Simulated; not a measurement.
# Geometry relaxation, with input and output: CH₆GaN (charge +1) (part 1 of 2)

The run: geometry relaxation of CH₆GaN, charge +1, multiplicity 2. Method and program: B3LYP/def2-SVP, UKS.

The geometry comes from this level: PBE0-D4/def2-TZVP. Figures and captions count atoms from 1; the log counts them from 0 in places.

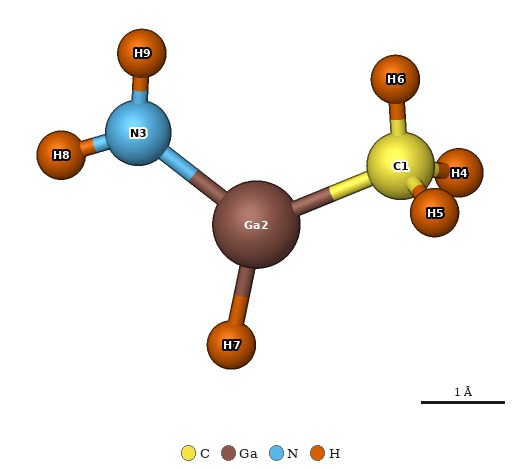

The starting structure (ball-and-stick view, seen at a tilt; atoms are numbered from 1 in the order of the input). Sticks mark near contacts. Bond lengths as drawn: C–Ga 1.96 Å, C–H 1.09 Å, Ga–H 1.57 Å, Ga–N 1.82 Å and H–N 1.01 Å.

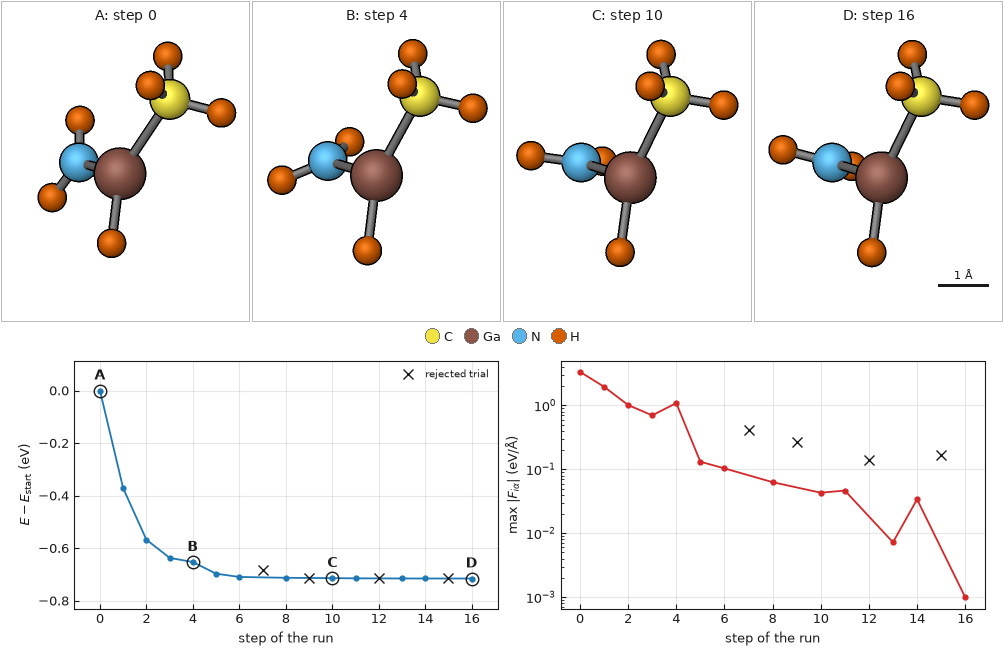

Frames of the relaxation (ball-and-stick view, seen at a tilt) above the curves, on which the letters mark them (the first geometry is step 0 here and step 1 in the log).

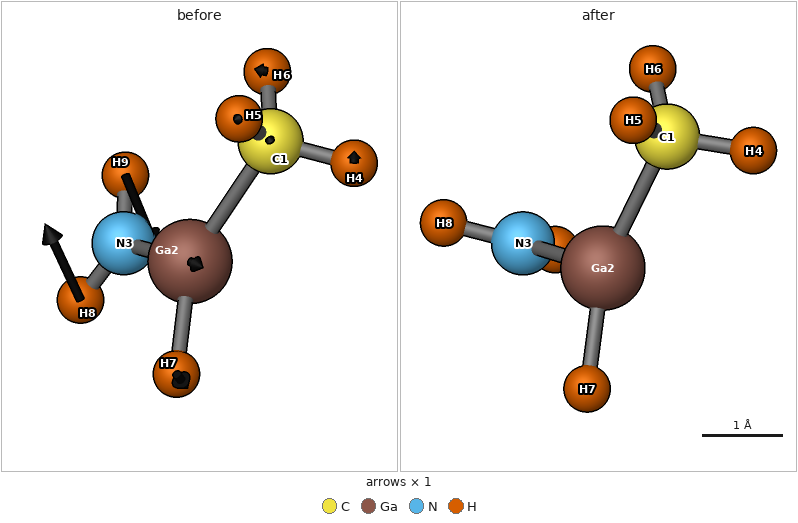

Before (left) and after (right) the relaxation, at one scale (ball-and-stick view, seen at a tilt). The black arrows give the displacements, at true length. Over 16 geometry steps the energy falls by 0.715 eV. Largest force component: 3.4 eV/Å at the start, 0.001 eV/Å at the end. The line search rejected the trial steps at points 7, 9, 12, 15 (counted from 0) and went back. The atom that moves furthest after the best rigid fit is H8 (1.13 Å). Largest moves by element: H 1.13 Å, Ga 0.23 Å, C 0.08 Å, N 0.01 Å. Among the contacts that change: Ga2–N3 1.819 → 2.032 Å, N3–H8 1.006 → 1.032 Å, Ga2–H7 1.566 → 1.553 Å, C1–Ga2 1.962 → 1.953 Å. Among the angles that change: C1–Ga2–H7 126.4° → 145.0°, N3–Ga2–H7 115.5° → 103.6°, C1–Ga2–N3 118.1° → 111.4°. (Atoms are counted from 1 in the order of the input.)

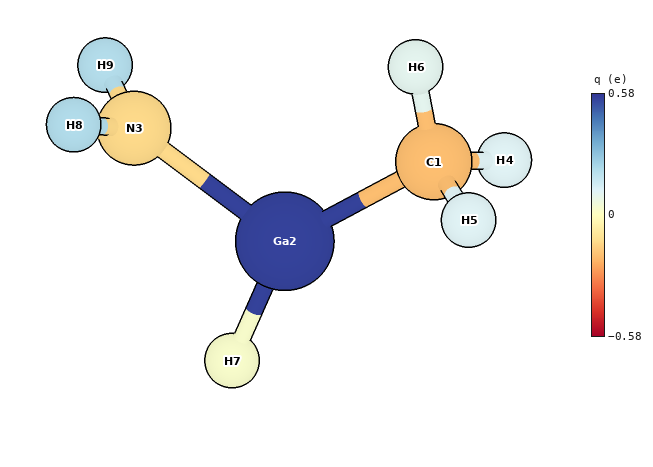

Mulliken charges, as the colour of each atom (ball-and-stick view, seen at a tilt; atoms are numbered from 1 in the order of the input). By element: C −0.19, Ga +0.55, N −0.13 and H +0.02 to +0.21 e.

The input that produced these results follows, with the program's output.

Input file
```yaml
crystal:
  periodic: [false, false, false]
  atoms:
    - {symbol: C, position_ang: [-0.279100, 0.944700, -1.124800]}
    - {symbol: Ga, position_ang: [0.513400, -0.531900, -0.104400]}
    - {symbol: N, position_ang: [-0.068200, -0.807600, 1.596800]}
    - {symbol: H, position_ang: [-0.756000, 0.568300, -2.033100]}
    - {symbol: H, position_ang: [0.493400, 1.652200, -1.435600]}
    - {symbol: H, position_ang: [-1.026300, 1.483500, -0.540100]}
    - {symbol: H, position_ang: [1.617900, -1.521300, -0.608700]}
    - {symbol: H, position_ang: [0.276500, -1.536600, 2.197700]}
    - {symbol: H, position_ang: [-0.771600, -0.251300, 2.052200]}
basis:
  gaussian:
    orbitals: def2-SVP
total_charge: 1
magnetization:
  spin_polarized: true
  initial_magnetization: 1
hamiltonian:
  xc: {name: B3LYP}
relax: {}
```

Run as:
```bash
dft run in.yaml --threads 1 --pin off --max-ram 3480MiB --events-out events.jsonl --progress --plain --runs-dir runs
```

Log
```
The last accepted step is kept in runs//last_step.txt (removed where the run ends without a failure and the disk answers)
Functional definition: B3LYP
  name "B3LYP"
  parameter a0 = 0.2
  parameter ax = 0.72
  parameter ac = 0.81
  exchange = (1 - a0 - ax)*slater_x + ax*b88_x + a0*exact_x
  correlation = (1 - ac)*vwn_rpa_c + ac*lyp_c
991 factors; integrals over basis functions are off by at most 2.8e-4 eV
mean field evaluation 1: about -54961.2789 eV, gradient 7.3e1 eV
mean field evaluation 2: about -54897.9746 eV, gradient 1.2e2 eV
mean field evaluation 4: about -54980.4862 eV, gradient 3.4e1 eV
mean field evaluation 8: about -54986.6652 eV, gradient 7.4e-1 eV
mean field evaluation 16: about -54986.6790 eV, gradient 4.8e-4 eV
mean field evaluation 32: about -54986.1409 eV, gradient 3.4e0 eV
mean field -54986.71820222 eV, -2020.7246225954 hartree, gradient 1.5e-5 eV, S^2 0.758408; 3 other end points of the search recorded, 0 dependent functions left out
the calculation of the forces begins
reference -54986.71844326 eV, -2020.7246314535 hartree; 25, 24 occupied and 65, 66 virtual orbitals, 991 factors
relax step   1: F+E_penalty+E_count = -54986.71820222 eV  Δ(F+E_penalty+E_count) = +0.000e0 eV  max|allowed force component| = 3.364e0 eV/Å  Δτ_max = 0.0000 Å  (122 SCF iters, accepted)
these checks for a lower state are left out or cut short: starts, cluster_reference, orbital_swaps, neighbouring_geometries, increment
991 factors; integrals over basis functions are off by at most 2.8e-4 eV
mean field -54987.09001804 eV, -2020.7382865747 hartree, gradient 2.3e-5 eV, S^2 0.757065; 1 other end points of the search recorded, 0 dependent functions left out
[... from here on the field's lines of each further geometry are left out, up to the last ...]
relax step   2: F+E_penalty+E_count = -54987.09001804 eV  Δ(F+E_penalty+E_count) = -3.718e-1 eV  max|allowed force component| = 1.965e0 eV/Å  Δτ_max = 0.1993 Å  (52 SCF iters, accepted)
relax step   3: F+E_penalty+E_count = -54987.28588919 eV  Δ(F+E_penalty+E_count) = -1.959e-1 eV  max|allowed force component| = 1.016e0 eV/Å  Δτ_max = 0.1949 Å  (41 SCF iters, accepted)
relax step   4: F+E_penalty+E_count = -54987.35492223 eV  Δ(F+E_penalty+E_count) = -6.903e-2 eV  max|allowed force component| = 6.997e-1 eV/Å  Δτ_max = 0.1998 Å  (35 SCF iters, accepted)
relax step   5: F+E_penalty+E_count = -54987.37092742 eV  Δ(F+E_penalty+E_count) = -1.601e-2 eV  max|allowed force component| = 1.089e0 eV/Å  Δτ_max = 0.1947 Å  (35 SCF iters, accepted)
relax step   6: F+E_penalty+E_count = -54987.41518476 eV  Δ(F+E_penalty+E_count) = -4.426e-2 eV  max|allowed force component| = 1.317e-1 eV/Å  Δτ_max = 0.2000 Å  (33 SCF iters, accepted)
relax step   7: F+E_penalty+E_count = -54987.42760048 eV  Δ(F+E_penalty+E_count) = -1.242e-2 eV  max|allowed force component| = 1.036e-1 eV/Å  Δτ_max = 0.1922 Å  (33 SCF iters, accepted)
relax step   8: F+E_penalty+E_count = -54987.40204909 eV  Δ(F+E_penalty+E_count) = +2.555e-2 eV  max|allowed force component| = 4.070e-1 eV/Å  Δτ_max = 0.1233 Å  (34 SCF iters, rejected (line search))
relax step   9: F+E_penalty+E_count = -54987.43079682 eV  Δ(F+E_penalty+E_count) = -3.196e-3 eV  max|allowed force component| = 6.303e-2 eV/Å  Δτ_max = 0.0603 Å  (29 SCF iters, accepted)
relax step  10: F+E_penalty+E_count = -54987.43047963 eV  Δ(F+E_penalty+E_count) = +3.172e-4 eV  max|allowed force component| = 2.667e-1 eV/Å  Δτ_max = 0.0975 Å  (31 SCF iters, rejected (line search))
relax step  11: F+E_penalty+E_count = -54987.43215170 eV  Δ(F+E_penalty+E_count) = -1.355e-3 eV  max|allowed force component| = 4.310e-2 eV/Å  Δτ_max = 0.0488 Å  (29 SCF iters, accepted)
relax step  12: F+E_penalty+E_count = -54987.43283826 eV  Δ(F+E_penalty+E_count) = -6.866e-4 eV  max|allowed force component| = 4.656e-2 eV/Å  Δτ_max = 0.0488 Å  (31 SCF iters, accepted)
relax step  13: F+E_penalty+E_count = -54987.43258100 eV  Δ(F+E_penalty+E_count) = +2.573e-4 eV  max|allowed force component| = 1.410e-1 eV/Å  Δτ_max = 0.0703 Å  (29 SCF iters, rejected (line search))
relax step  14: F+E_penalty+E_count = -54987.43336512 eV  Δ(F+E_penalty+E_count) = -5.269e-4 eV  max|allowed force component| = 7.217e-3 eV/Å  Δτ_max = 0.0352 Å  (29 SCF iters, accepted)
relax step  15: F+E_penalty+E_count = -54987.43348779 eV  Δ(F+E_penalty+E_count) = -1.227e-4 eV  max|allowed force component| = 3.396e-2 eV/Å  Δτ_max = 0.0345 Å  (28 SCF iters, accepted)
relax step  16: F+E_penalty+E_count = -54987.43242342 eV  Δ(F+E_penalty+E_count) = +1.064e-3 eV  max|allowed force component| = 1.704e-1 eV/Å  Δτ_max = 0.0143 Å  (29 SCF iters, rejected (line search))
the calculation of the forces begins
reference -54987.43377121 eV, -2020.7509192707 hartree; 25, 24 occupied and 65, 66 virtual orbitals, 991 factors
relax step  17: F+E_penalty+E_count = -54987.43352859 eV  Δ(F+E_penalty+E_count) = -4.081e-5 eV  max|allowed force component| = 9.954e-4 eV/Å  Δτ_max = 0.0036 Å  (28 SCF iters, accepted)
991 factors; integrals over basis functions are off by at most 7.1e-4 eV
mean field evaluation 160: about -54987.4311 eV, gradient 5.5e-1 eV
mean field -54987.43352859 eV, -2020.7509103547 hartree, gradient 2.6e-5 eV, S^2 0.754471; 1 other end points of the search recorded, 0 dependent functions left out
the calculation of the forces begins
reference -54987.43377121 eV, -2020.7509192707 hartree; 25, 24 occupied and 65, 66 virtual orbitals, 991 factors
Total energy: -54987.43377121 eV, -2020.7509192707 hartree
Atom 0 at    -0.224844     1.040172    -1.117979 Å, force    -0.000251     0.000745    -0.000277 eV/Å
Atom 1 at     0.486767    -0.605373    -0.344152 Å, force    -0.000581    -0.000928     0.000995 eV/Å
Atom 2 at    -0.080788    -0.818244     1.595136 Å, force     0.000263     0.000067    -0.000661 eV/Å
Atom 3 at    -0.815263     0.764701    -2.006773 Å, force     0.000282     0.000151    -0.000287 eV/Å
Atom 4 at     0.630620     1.655481    -1.441024 Å, force    -0.000154     0.000136     0.000146 eV/Å
Atom 5 at    -0.846834     1.599794    -0.407445 Å, force    -0.000225     0.000416    -0.000317 eV/Å
Atom 6 at     1.345217    -1.870610    -0.614011 Å, force     0.000232    -0.000432     0.000047 eV/Å
Atom 7 at     0.440588    -0.470167     2.414843 Å, force     0.000443     0.000215     0.000459 eV/Å
Atom 8 at    -0.935462    -1.295755     1.921404 Å, force    -0.000010    -0.000369    -0.000105 eV/Å
Dipole moment:    -0.203879    -0.083057     0.709446 e Å
```

Trajectory as extended XYZ (Å, eV, eV/Å), 17 frames, from step=1 to step=17
```
9
Properties=species:S:1:pos:R:3:forces:R:3 step=1 energy=-54986.71820
C    -0.2791    0.9447   -1.1248   -0.0071   0.4723   0.2680
Ga    0.5134   -0.5319   -0.1044    1.2006   0.3783  -3.3645
N    -0.0682   -0.8076    1.5968   -0.6721  -0.3124   1.5304
H    -0.7560    0.5683   -2.0331   -0.0191  -0.4928  -0.2557
H     0.4934    1.6522   -1.4356    0.2775   0.1484  -0.0413
H    -1.0263    1.4835   -0.5401   -0.1945   0.1508   0.3002
H     1.6179   -1.5213   -0.6087   -0.2196  -0.1687   0.1340
H     0.2765   -1.5366    2.1977    0.6114  -0.5159   0.9110
H    -0.7716   -0.2513    2.0522   -0.9769   0.3401   0.5179
9
Properties=species:S:1:pos:R:3:forces:R:3 step=2 energy=-54987.09002
C    -0.2703    0.9876   -1.1221   -0.0926   0.1701   0.2462
Ga    0.5256   -0.5337   -0.1696    0.7508   0.1359  -1.9645
N    -0.1064   -0.8406    1.5896    0.0664  -0.6538   1.8351
H    -0.7386    0.5503   -2.0202    0.0027  -0.0931  -0.0140
H     0.5128    1.6869   -1.4435    0.0837   0.0302  -0.0034
H    -1.0208    1.5148   -0.5178   -0.0116   0.0322  -0.0112
H     1.5747   -1.5959   -0.6285   -0.1767  -0.0558   0.1617
H     0.4168   -1.4286    2.2893   -0.4259   0.6595  -0.3844
H    -0.8939   -0.3407    2.0230   -0.1969  -0.2251   0.1346
```

Time and hardware: the run behind this (9 atoms in its input) took 2 min (wall time) on one thread of Intel Xeon Platinum 8259CL (Skylake/Cascade Lake). The host was shared with other jobs. The program was a development build.
